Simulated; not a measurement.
# LiTa4H2: one candidate of a structure search, part 3 of 3

The task: take a trial cell of LiTa4H2 to zero force and stress.

DFT PBE, scalar-relativistic, plane waves, PAW.

## (4) Relaxation on the finer mesh

The end of the coarse run is made exact in the group found at a tolerance of 0.06 Å and reduced to its primitive cell.

Input file input.yaml:

```yaml
crystal:
  lattice:
    - [0.0, 4.0088548276, 4.0088548276]
    - [4.0088548276, 0.0, 4.0088548276]
    - [4.0088548276, 4.0088548276, 0.0]
  atoms:
    - { symbol: Li, position: [0.25, 0.25, 0.25] }
    - { symbol: Ta, position: [0.6185341015, 0.1443976955, 0.6185341015] }
    - { symbol: Ta, position: [0.6185341015, 0.6185341015, 0.6185341015] }
    - { symbol: Ta, position: [0.1443976955, 0.6185341015, 0.6185341015] }
    - { symbol: Ta, position: [0.6185341015, 0.6185341015, 0.1443976955] }
    - { symbol: H, position: [0.75, 0.75, 0.75] }
    - { symbol: H, position: [0.0, 0.0, 0.0] }
basis:
  ecutwfc: 420
kpoints:
  mp_grid: { grid: [8, 8, 8] }
hamiltonian:
  xc: pbe
scf:
  occupations: { method: gaussian, width: 0.1 }
output:
  forces: true
  stress: true
  eigenvalues: true
  write_density: true
  write_potential: true
  elf: true
  volumetric_format: npy
relax:
  adjacent_minimum: "off"
  f_tol: 0.01
  max_steps: 80
  cell: { stress_tol: 0.05 }
```

Run with:

```
$ dft run input.yaml --threads 1 --pin off --max-ram 2048MiB --backend cpu --events-out ev --progress --plain --runs-dir out
```

What it wrote:

```text
Warning: RAYON_NUM_THREADS=1 ignored (pool sized by the plan → 1); use --threads N
Engine: dft, aarch64-unknown-linux-gnu
Pseudopotentials: kind: paw
Pseudopotential: Li, paw, valence charge 3, recommended cutoff 420 eV (normal), Li.paw
Pseudopotential: Ta, paw, valence charge 13, recommended cutoff 420 eV (normal), Ta.paw
Pseudopotential: H, paw, valence charge 1, recommended cutoff 420 eV (normal), H.paw
Functional definition: PBE
  parameter kappa = 0.804
  parameter beta = 0.06672455060314922
  exchange = pbe_x(kappa = kappa, mu = beta*pi^2/3)
  correlation = pbe_c(beta = beta)
Crystal: 7 atoms, lattice volume = 128.852 Å³
Basis set: ecut = 420 eV, 2565 PW (Γ), exchange–correlation on 80×80×80 points (8 copies of the dense FFT grid, shifted against one another)
Bands: 36, of which v1, the nominal top of the filled ones, is band 29 counted from 1 (28 counted from 0)
Symmetry: 24 space group operations
Space group: F-43m (ITA 216), of the structure as read, at distance tolerance 5.1e-5 Å
k-points: 29 of 512 (time reversal used)
Non-local potential: Li, projectors of the file, l = 0: 3, l = 1: 2, l = 2: 1
Non-local potential: Ta, projectors of the file, l = 0: 3, l = 1: 2, l = 2: 2, l = 3: 1
Non-local potential: H, projectors of the file, l = 0: 2, l = 1: 1
PAW form: soft (Blöchl's): semilocal exchange-correlation on the pseudo side does not see the compensation charge
PAW one-centre angular grid: Li, 110 points (default); XC on 64 Gauss nodes
PAW one-centre angular grid: Ta, 590 points (default); XC on 64 Gauss nodes
PAW one-centre angular grid: H, 110 points (default); XC on 64 Gauss nodes
Initial density: superposition of atomic densities (neutral atoms: chi_scale 0, normalization atom), corrected by the library's trained network
Initial wavefunctions: pseudopotential atomic-orbital guess
Functional: x = pbe(κ = 0.804, μ = 0.2195149727645171), c = pbe(β = 0.06672455060314922)
SCF iter   1: F=—  HF=-39957.229142 eV  |F-HF|=—  |Δ(HF+E_count)|=         —  Δρ=8.40e-3  dr2=2.35e-1  ethr=1.77e-3  ⟨swp⟩=5.0  Hψ=4202  notcnv=0
preconditioner: auto → Kerker (q_TF=auto, 2.382 Å⁻¹)  [metal: Δε(μ)=0.010 eV  Ē_g=3.820 eV  σ=0.100 eV  W_gap=0.06  n_scr=26 (ndim 8)  ℏωp=15.7 eV  f_vac=0.000  D(μ)=5.71/eV (n_scr^D=58)]
SCF iter   2: F=—  HF=-39957.196834 eV  |F-HF|=—  |Δ(HF+E_count)|=   3.23e-2  Δρ=4.83e-3  dr2=8.71e-2  ethr=4.13e-4  ⟨swp⟩=1.0  Hψ=1277  notcnv=0  defer=2
SCF iter   3: F=—  HF=-39957.179465 eV  |F-HF|=—  |Δ(HF+E_count)|=   1.74e-2  Δρ=1.13e-3  dr2=1.65e-3  ethr=1.53e-4  ⟨swp⟩=2.0  Hψ=1307  notcnv=0  defer=3
SCF iter   4: F=—  HF=-39957.179543 eV  |F-HF|=—  |Δ(HF+E_count)|=   7.80e-5  Δρ=3.16e-4  dr2=2.13e-4  ethr=2.90e-6  ⟨swp⟩=2.3  Hψ=1455  notcnv=0  defer=14
SCF iter   5: F=—  HF=-39957.179537 eV  |F-HF|=—  |Δ(HF+E_count)|=   6.31e-6  Δρ=6.95e-5  dr2=5.89e-6  ethr=3.74e-7  ⟨swp⟩=2.0  Hψ=1322  notcnv=0  defer=14
SCF iter   6: F=—  HF=-39957.179526 eV  |F-HF|=—  |Δ(HF+E_count)|=   1.02e-5  Δρ=1.45e-5  dr2=3.97e-7  ethr=1.03e-8  ⟨swp⟩=2.0  Hψ=1281  notcnv=0  defer=27
SCF iter   7: F=-39957.179526 eV  HF=-39957.179526 eV  |F-HF|=3.96e-9  |Δ(HF+E_count)|=   5.50e-8  Δρ=3.06e-6  dr2=1.70e-8  ethr=1.75e-10  ⟨swp⟩=14.5  Hψ=7125  notcnv=0
SCF 1 converged in 7 iterations: F = -39957.179526 eV  dr2 = 1.70e-8
relax step   1: F+E_penalty+E_count = -39957.17952643 eV  Δ(F+E_penalty+E_count) = +0.000e0 eV  max|allowed force component| = 2.098e-3 eV/Å  Δτ_max = 0.0000 Å  P = -0.251 GPa  Ω = 128.852 Å³  (7 SCF iters, dr2 threshold 1.00e-7 eV, accepted)
Crystal: 7 atoms, lattice volume = 128.118 Å³
Basis set: ecut = 420 eV, 2445 PW (Γ), exchange–correlation on 80×80×80 points (8 copies of the dense FFT grid, shifted against one another)
Initial density: handed on by an earlier stage of this run
Initial wavefunctions: those handed on with the density
iter 1 solved again at ethr=1.79e-6 eV; its pass at ethr=3.10e-3 eV (dr2=1.02e-3 eV) is discarded
SCF iter   1: F=—  HF=-39957.180001 eV  |F-HF|=—  |Δ(HF+E_count)|=         —  Δρ=5.45e-4  dr2=1.01e-3  ethr=1.79e-6  ⟨swp⟩=2.2  Hψ=4876  notcnv=0
preconditioner: auto → Kerker (q_TF=auto, 2.384 Å⁻¹)  [metal: Δε(μ)=0.016 eV  Ē_g=3.824 eV  σ=0.100 eV  W_gap=0.09  n_scr=26 (ndim 8)  ℏωp=15.7 eV  f_vac=0.000  D(μ)=6.17/eV (n_scr^D=58)]
SCF iter   2: F=—  HF=-39957.179854 eV  |F-HF|=—  |Δ(HF+E_count)|=   1.47e-4  Δρ=2.89e-4  dr2=3.32e-4  ethr=1.76e-6  ⟨swp⟩=1.0  Hψ=1044  notcnv=0
SCF iter   3: F=—  HF=-39957.179772 eV  |F-HF|=—  |Δ(HF+E_count)|=   8.20e-5  Δρ=5.87e-5  dr2=8.06e-6  ethr=5.82e-7  ⟨swp⟩=2.1  Hψ=1212  notcnv=0
SCF iter   4: F=—  HF=-39957.179778 eV  |F-HF|=—  |Δ(HF+E_count)|=   6.24e-6  Δρ=2.44e-5  dr2=7.91e-7  ethr=1.41e-8  ⟨swp⟩=2.0  Hψ=1379  notcnv=0
iter 5 did not close the SCF: its close was put off for the readings that it lacked (scf_convergence_deferred on its scf_iter line)
SCF iter   5: F=-39957.179778 eV  HF=-39957.179778 eV  |F-HF|=1.69e-8  |Δ(HF+E_count)|=   4.11e-8  Δρ=6.99e-6  dr2=6.88e-8  ethr=1.39e-9  ⟨swp⟩=2.1  Hψ=1195  notcnv=0
SCF iter   6: F=-39957.179778 eV  HF=-39957.179778 eV  |F-HF|=1.11e-9  |Δ(HF+E_count)|=   1.38e-9  Δρ=1.43e-6  dr2=3.81e-9  ethr=1.21e-10  ⟨swp⟩=6.6  Hψ=6142  notcnv=0
SCF 2 converged in 6 iterations: F = -39957.179778 eV  dr2 = 3.81e-9
relax step   2: F+E_penalty+E_count = -39957.17977802 eV  Δ(F+E_penalty+E_count) = -2.516e-4 eV  max|allowed force component| = 1.288e-2 eV/Å  Δτ_max = 0.0001 Å  P = +0.270 GPa  Ω = 128.118 Å³  energy of the carried Pulay correction = +2.852e-4 eV  (6 SCF iters, dr2 threshold 1.58e-7 eV, rejected (line search))
Crystal: 7 atoms, lattice volume = 128.489 Å³
iter 1 solved again at ethr=4.98e-7 eV; its pass at ethr=3.10e-3 eV (dr2=2.84e-4 eV) is discarded
SCF iter   1: F=—  HF=-39957.180002 eV  |F-HF|=—  |Δ(HF+E_count)|=         —  Δρ=2.81e-4  dr2=2.82e-4  ethr=4.98e-7  ⟨swp⟩=2.2  Hψ=4871  notcnv=0
preconditioner: auto → Kerker (q_TF=auto, 2.383 Å⁻¹)  [metal: Δε(μ)=0.018 eV  Ē_g=3.811 eV  σ=0.100 eV  W_gap=0.10  n_scr=26 (ndim 8)  ℏωp=15.7 eV  f_vac=0.000  D(μ)=6.23/eV (n_scr^D=58)]
SCF iter   2: F=—  HF=-39957.179963 eV  |F-HF|=—  |Δ(HF+E_count)|=   3.92e-5  Δρ=1.49e-4  dr2=9.16e-5  ethr=4.96e-7  ⟨swp⟩=1.0  Hψ=1044  notcnv=0
SCF iter   3: F=—  HF=-39957.179940 eV  |F-HF|=—  |Δ(HF+E_count)|=   2.30e-5  Δρ=3.02e-5  dr2=2.15e-6  ethr=1.61e-7  ⟨swp⟩=2.2  Hψ=1225  notcnv=0
SCF iter   4: F=—  HF=-39957.179953 eV  |F-HF|=—  |Δ(HF+E_count)|=   1.27e-5  Δρ=1.14e-5  dr2=1.74e-7  ethr=3.77e-9  ⟨swp⟩=2.0  Hψ=1381  notcnv=0
SCF iter   5: F=—  HF=-39957.179953 eV  |F-HF|=—  |Δ(HF+E_count)|=   5.09e-9  Δρ=2.68e-6  dr2=1.05e-8  ethr=3.05e-10  ⟨swp⟩=2.0  Hψ=1217  notcnv=0
SCF iter   6: F=—  HF=-39957.179953 eV  |F-HF|=—  |Δ(HF+E_count)|=  8.29e-10  Δρ=6.27e-7  dr2=7.67e-10  ethr=1.85e-11  ⟨swp⟩=2.0  Hψ=1686  notcnv=0
SCF iter   7: F=—  HF=-39957.179953 eV  |F-HF|=—  |Δ(HF+E_count)|=  5.09e-11  Δρ=1.73e-7  dr2=7.47e-11  ethr=1.00e-12  ⟨swp⟩=6.9  Hψ=4876  notcnv=0
SCF iter   8: F=-39957.179953 eV  HF=-39957.179953 eV  |F-HF|=7.28e-12  |Δ(HF+E_count)|=  1.46e-11  Δρ=4.64e-8  dr2=4.19e-12  ethr=1.00e-12  ⟨swp⟩=6.0  Hψ=4438  notcnv=0
SCF 3 converged in 8 iterations: F = -39957.179953 eV  dr2 = 4.19e-12
relax step   3: F+E_penalty+E_count = -39957.17995263 eV  Δ(F+E_penalty+E_count) = -4.262e-4 eV  max|allowed force component| = 1.805e-3 eV/Å  Δτ_max = 0.0003 Å  P = -0.001 GPa  Ω = 128.489 Å³  energy of the carried Pulay correction = +1.408e-4 eV  (8 SCF iters, accepted)
Initial wavefunctions: pseudopotential atomic-orbital guess (no wavefunctions were taken with the density)
iter 1 solved again at ethr=1.39e-7 eV; its pass at ethr=3.10e-3 eV (dr2=7.93e-5 eV) is discarded
SCF iter   1: F=—  HF=-39957.179777 eV  |F-HF|=—  |Δ(HF+E_count)|=         —  Δρ=6.56e-6  dr2=1.14e-8  ethr=1.39e-7  ⟨swp⟩=3.2  Hψ=6699  notcnv=0
eigensolver tolerance schedule: the retry pair's looser diagonalisation over-reported the residual by 6932.95 of it (diagonalisation noise at 0.45 of the residual, at the tolerance the schedule requests for it); recorded, not acted on — ethr = c·dr2/N_el stays at c = 1.0e-1
preconditioner: auto → Kerker (q_TF=auto, 2.383 Å⁻¹)  [metal: Δε(μ)=0.017 eV  Ē_g=3.812 eV  σ=0.100 eV  W_gap=0.10  n_scr=26 (ndim 8)  ℏωp=15.7 eV  f_vac=0.000  D(μ)=6.22/eV (n_scr^D=58)]
SCF iter   2: F=—  HF=-39957.179791 eV  |F-HF|=—  |Δ(HF+E_count)|=   1.36e-5  Δρ=3.22e-6  dr2=2.03e-9  ethr=2.01e-11  ⟨swp⟩=3.1  Hψ=2229  notcnv=0
SCF iter   3: F=—  HF=-39957.179791 eV  |F-HF|=—  |Δ(HF+E_count)|=   3.81e-9  Δρ=1.50e-6  dr2=4.86e-10  ethr=3.57e-12  ⟨swp⟩=2.0  Hψ=1226  notcnv=0
iter 4 did not close the SCF: its close was put off for the readings that it lacked (scf_convergence_deferred on its scf_iter line)
SCF iter   4: F=-39957.179791 eV  HF=-39957.179791 eV  |F-HF|=2.18e-11  |Δ(HF+E_count)|=   1.06e-9  Δρ=5.98e-8  dr2=3.79e-12  ethr=1.00e-12  ⟨swp⟩=2.0  Hψ=1373  notcnv=0
iter 5 did not close the SCF: its close was put off for the readings that it lacked (scf_convergence_deferred on its scf_iter line)
SCF iter   5: F=-39957.179791 eV  HF=-39957.179791 eV  |F-HF|=2.18e-11  |Δ(HF+E_count)|=  1.46e-11  Δρ=1.16e-8  dr2=2.28e-13  ethr=1.00e-12  ⟨swp⟩=1.0  Hψ=1044  notcnv=0
iter 6 did not close the SCF: its close was put off for the readings that it lacked (scf_convergence_deferred on its scf_iter line)
SCF iter   6: F=-39957.179791 eV  HF=-39957.179791 eV  |F-HF|=7.28e-12  |Δ(HF+E_count)|=  7.28e-12  Δρ=5.55e-9  dr2=4.98e-14  ethr=1.00e-12  ⟨swp⟩=1.0  Hψ=1044  notcnv=0
iter 7 did not close the SCF: its close was put off for the readings that it lacked (scf_convergence_deferred on its scf_iter line)
SCF iter   7: F=-39957.179791 eV  HF=-39957.179791 eV  |F-HF|=0.00e0  |Δ(HF+E_count)|=  7.28e-12  Δρ=2.59e-9  dr2=7.59e-15  ethr=1.00e-12  ⟨swp⟩=1.0  Hψ=1044  notcnv=0
SCF iter   8: F=-39957.179791 eV  HF=-39957.179791 eV  |F-HF|=2.18e-11  |Δ(HF+E_count)|=    0.00e0  Δρ=4.52e-10  dr2=3.03e-16  ethr=1.00e-12  ⟨swp⟩=2.9  Hψ=2632  notcnv=0
SCF 4 converged in 8 iterations: F = -39957.179791 eV  dr2 = 3.03e-16
relax step   4: F+E_penalty+E_count = -39957.17979076 eV  Δ(F+E_penalty+E_count) = +1.619e-4 eV  max|allowed force component| = 1.811e-3 eV/Å  Δτ_max = 0.0000 Å  P = -0.002 GPa  Ω = 128.489 Å³  stress off target by 1.69e-3 GPa  SCF on the basis re-selected at this cell (its energy is not comparable with the rows above)  (8 SCF iters)
basis re-selected at this cell: Δ(F+E_penalty+E_count) = +1.619e-4 eV, ΔP = -0.001 GPa vs the last step (what re-selecting the basis moved, of the pressure what is left beyond the Pulay correction that the steps carried, after the strain that the cell walked since its last selection, with what the two solves' SCF thresholds leave and, on support functions, any second-order correction that the steps lacked; it is no measure of the basis error at this ecutwfc). This SCF's stress stands 1.69e-3 GPa from its target on what of the cell is left free (relax.cell.stress_tol is 5.00e-2 GPa) and its largest allowed force component is 1.81e-3 eV/Å (relax.f_tol is 1.00e-2 eV/Å): within both
SCF converged after 8 iterations
Free energy (F): -39957.179791 eV
Harris-Foulkes:  -39957.179791 eV  (|F-HF|=2.18e-11)
Internal energy: -39957.148675 eV  (E = F + TS)
E sigma→0 (E₀):  -39957.164233 eV
Entropy (-TS):   -0.031116 eV (-4.445 meV/atom)
Fermi energy:    9.854583 eV
--- Per-component energies (eV) ---
  E_band       = -939.487422
  E_kinetic    = 1504.769967
  E_local      = -4487.862241  (includes V_loc(G=0)·N_el)
  E_nonlocal   = 32.314563
  E_hartree    = 1659.534184
  E_xc         = -894.752623
  E_vxc        = -842.981712  (∫ρ·V_xc dr)
  E_paw        = -33608.348817  (= ΣΔE_a)
  E_vpaw       = -464.794867  (= ΣTr[D̂ρ^β])
  E_aug_tail   = -0.001502  (compensation charges beyond the density's cutoff)
  E_ewald      = -4162.802207
  E_smearing   = -0.031116  (= −TS)
  E_closure    = 0.000000  (closes the sum)
  Σ components = -39957.179791   (vs F -39957.179791, Δ=0.00e0)
--- Forces (eV/Å), atoms counted from 1 ---
  atom   1  Li     0.00000000    -0.00000000     0.00000000
  atom   2  Ta    -0.00181110     0.00181110    -0.00181110
  atom   3  Ta     0.00181110     0.00181110     0.00181110
  atom   4  Ta     0.00181110    -0.00181110    -0.00181110
  atom   5  Ta    -0.00181110    -0.00181110     0.00181110
  atom   6  H      0.00000000    -0.00000000     0.00000000
  atom   7  H      0.00000000     0.00000000    -0.00000000
  max |Σ_I F_I| component: 9.25e-18 eV/Å
--- Stress (GPa, compression-positive) ---
       -0.001686       0.000000       0.000000
        0.000000      -0.001686      -0.000000
        0.000000      -0.000000      -0.001686
  P = ⅓ Tr σ = -0.0017 GPa (-0.017 kbar)
--- Band table (eV; the first three rows and the last of 29) ---
  k-point 0: bands = ["-57.7422", "-57.6029", "-57.6029", "-57.6029", "-35.3497", "-25.2276", "-24.5984", "-24.5984", "-24.5984", "-24.4271", "-24.4271", "-23.9079", "-23.9079", "-23.9079", "-23.6056", "-23.6056", "-23.6056", "0.5660", "4.9581", "6.8226", "6.8226", "6.8226", "8.1979", "8.1979", "8.1979", "8.6631", "8.6631", "9.5157", "10.9298", "12.0247", "12.0247", "12.0247", "13.2611", "13.2611", "13.2611", "13.3202"]
  k-point 1: bands = ["-57.7394", "-57.6057", "-57.6029", "-57.6029", "-35.3497", "-25.1957", "-24.5908", "-24.5857", "-24.5857", "-24.4206", "-24.4206", "-23.9234", "-23.9234", "-23.9079", "-23.6540", "-23.6117", "-23.6117", "0.6821", "5.0546", "6.8442", "6.9236", "6.9236", "8.0328", "8.2990", "8.2990", "8.7273", "8.7273", "9.5587", "10.5300", "11.7344", "11.7344", "11.8566", "12.9103", "12.9103", "13.2362", "13.2873"]
  k-point 2: bands = ["-57.7322", "-57.6131", "-57.6029", "-57.6029", "-35.3497", "-25.1142", "-24.5634", "-24.5569", "-24.5569", "-24.3965", "-24.3965", "-23.9687", "-23.9687", "-23.9079", "-23.7845", "-23.6251", "-23.6251", "0.9828", "5.3294", "6.8803", "7.1832", "7.1832", "7.6631", "8.5515", "8.5515", "8.9765", "8.9765", "9.3850", "9.9284", "11.1279", "11.1279", "11.5053", "12.1871", "12.1871", "13.1774", "13.2547"]
  k-point 28: bands = ["-57.7100", "-57.6356", "-57.6029", "-57.6029", "-35.3497", "-24.8084", "-24.5854", "-24.4862", "-24.4169", "-24.3764", "-24.3173", "-24.0802", "-24.0740", "-23.9935", "-23.9780", "-23.7158", "-23.7098", "1.9198", "6.0488", "6.4935", "7.7902", "7.9213", "8.3008", "8.5553", "8.5810", "8.7338", "8.9311", "9.5367", "9.9634", "10.0863", "10.2992", "10.7529", "11.5372", "11.6152", "11.7258", "12.1401"]
--- Relaxed structure (3 steps of the walk, 2 accepted, 1 SCFs on fresh bases) ---
  F+E_penalty+E_count = -39957.17979076 eV   max|allowed force component| = 1.811e-3 eV/Å   (the final SCF, on the basis selected at the relaxed cell)
  cell:  # Å, volume = 128.4890 Å³
    - [-3.311991821382133e-34, 4.005087320895005, 4.005087320895005]
    - [4.005087320895005, -3.311991821382133e-34, 4.005087320895005]
    - [4.005087320895005, 4.005087320895005, -1.0190744065791178e-33]
  atoms:
    - { symbol: Li, position: [0.25, 0.25, 0.25] }
    - { symbol: Ta, position: [0.6185543850135982, 0.1443368449592055, 0.6185543850135982] }
    - { symbol: Ta, position: [0.6185543850135982, 0.6185543850135982, 0.6185543850135982] }
    - { symbol: Ta, position: [0.1443368449592055, 0.6185543850135982, 0.6185543850135982] }
    - { symbol: Ta, position: [0.6185543850135982, 0.6185543850135982, 0.1443368449592055] }
    - { symbol: H, position: [0.75, 0.75, 0.75] }
    - { symbol: H, position: [1.9317988715185215e-21, 9.658994357592869e-22, -9.65899435759264e-22] }
```

Wall time 64 s (1 thread of Arm Neoverse V1, shared host); peak memory 0.41 GiB.

Relaxation path:

```
step  energy from step 1 (eV/cell)  largest force component (eV/Å)  pressure (GPa)  volume (Å³)
   1                        0.0000                          0.0021           -0.25       128.85
   2                       -0.0003                          0.0129            0.27       128.12
   3                       -0.0004                          0.0018            0.00       128.49
   4                       -0.0003                          0.0018            0.00       128.49
```

Step 1 is the start. Step 4 repeats the geometry before it on a plane-wave basis chosen anew for that cell, so its energy need not be comparable with the rows above. Step 2 was tried and not accepted.

Lengths and angles in the start's conventional setting:

|  | before | after | change |
| --- | --- | --- | --- |
| a (Å) | 8.018 | 8.010 | -0.1 % |
| b (Å) | 8.018 | 8.010 | -0.1 % |
| c (Å) | 8.018 | 8.010 | -0.1 % |
| volume (Å³/atom) | 18.41 | 18.36 | -0.3 % |
| shortest distance (Å) | 1.826 | 1.824 | -0.1 % |
| space group (0.01 Å) | F-43m | F-43m | same |

Forces and stress were held to the start's 24 operations: a distortion of lower symmetry was not tested.

The maps below are laid out on this run's own conventional cell (a, b, c = 8.010, 8.010, 8.010 Å).

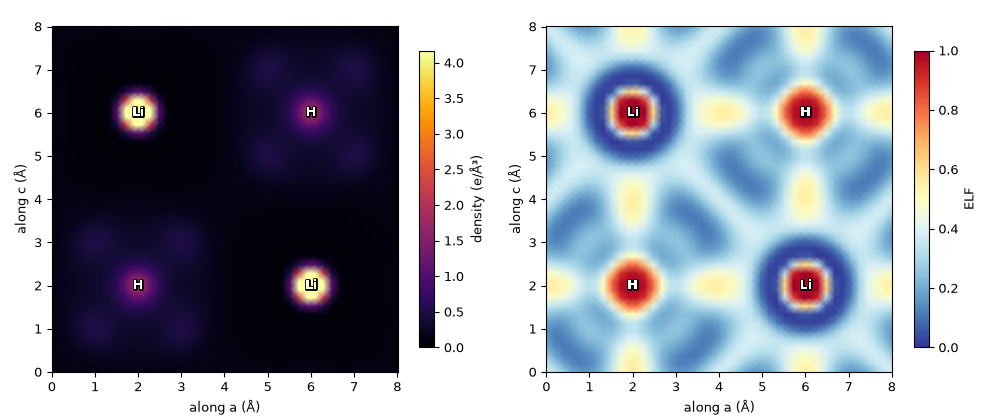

Density (left) and ELF (right) in a lattice plane of the grid's cell (edges 8.01 and 8.01 Å, at 0.250 of the third edge), which holds Li and H. Only atoms in the plane are labelled; the density scale stops at 4.17 e/Å³. Both are smooth fields of the valence electrons: close to the nuclei they are not physical.

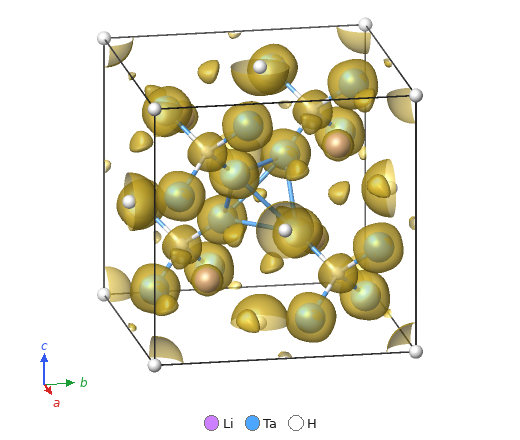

Surface of ELF = 0.63, drawn in one cell.

Maxima of ELF outside the ion cores: 1.00 at H; 0.69 between the atoms, 1.8 Å from Li.

## (5) Results

This closing draws on all 3 parts. Changes of volume or cell count from the first structure of part 1.

```
                                                              quantity                                                                      value
                                symmetry at the end (tolerance 0.05 Å)                                                space group F-43m (No. 216)
                                                     conventional cell  a = 8.010 Å, b = 8.010 Å, c = 8.010 Å, α = 90.00°, β = 90.00°, γ = 90.00°
                                                                volume                                                              18.36 Å³/atom
energy over the elements (uncorrected; H, N, O, F and Cl as molecules)                                                              +1.18 eV/atom
                                                       gap on the mesh                                                               none (metal)
```

In words: The space group F-43m (No. 216) is kept, and the volume per atom grows by 43.2 % from the first guess. With a positive formation energy it can't be a ground state. No finished test with a distortion of lower symmetry is shown, so the end may be a saddle point. The runs treat Ta without spin-orbit coupling. Where forces pass 15 eV/Å atoms stand far too close, the PAW spheres overlap strongly and those numbers are rough.
